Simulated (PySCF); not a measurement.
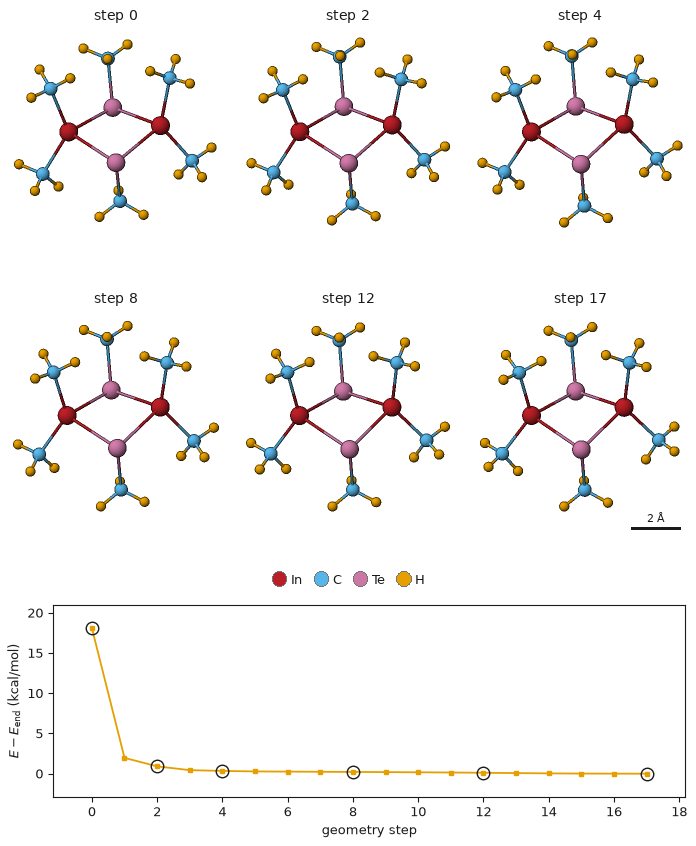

Frames of a relaxation of C$_{6}$H$_{18}$In$_{2}$Te$_{2}$, marked on the history of the run. A ball-and-stick model, seen face on.

The start comes from GFN2-xTB. Its atoms were then displaced at random by about 0.03 Å.

Computed with PBE0-D3(BJ)/def2-SVP geometry optimisation, gas phase (PySCF 2.14.0, density-fitted response routines). 

> Describe the path.

After 17 geometry steps the energy has fallen by 18.1 kcal/mol. An H atom moves most after the best rigid fit: 0.53 Å. Largest moves by element: H 0.53 Å, Te 0.28 Å, C 0.27 Å, In 0.08 Å. Some distances before and after: C–H 1.186 → 1.100 Å, C–In 2.248 → 2.167 Å, C–H 1.027 → 1.100 Å, In–Te 2.974 → 2.911 Å. Bond angles that change, for instance: In–Te–C 84.7° → 94.2°, In–Te–C 86.4° → 94.3°, H–C–H 101.4° → 108.6°. Among other motions, torsion angles change about C–In by about 20°. From step 0 to 2: an H atom moves most (0.17 Å), energy −17.2 kcal/mol. From step 2 to 4: an H atom moves most (0.14 Å), energy −0.57 kcal/mol. From step 4 to 8: H atoms move most (0.15 Å), energy −0.13 kcal/mol. From step 8 to 12: H atoms move most (0.16 Å), energy −0.10 kcal/mol. From step 12 to 17: an H atom moves most (0.19 Å), energy −0.11 kcal/mol.

| step | E − E(0), kcal/mol |
| --- | --- |
| 0 | 0.00 |
| 1 | -16.14 |
| 2 | -17.19 |
| 3 | -17.66 |
| 4 | -17.76 |
| 5 | -17.82 |
| 6 | -17.85 |
| 7 | -17.87 |
| 8 | -17.89 |
| 9 | -17.91 |
| 10 | -17.93 |
| 11 | -17.96 |
| 12 | -17.99 |
| 13 | -18.03 |
| 14 | -18.07 |
| 15 | -18.09 |
| 16 | -18.10 |
| 17 | -18.10 |

A run of the PBE0-D3(BJ)/def2-SVP geometry optimisation behind this (28 atoms in its input) took 24 min (wall time) on 2 threads of Intel Xeon Platinum 8259CL, with a peak memory of 2.4 GiB. The host was shared with other jobs, which can slow a run.
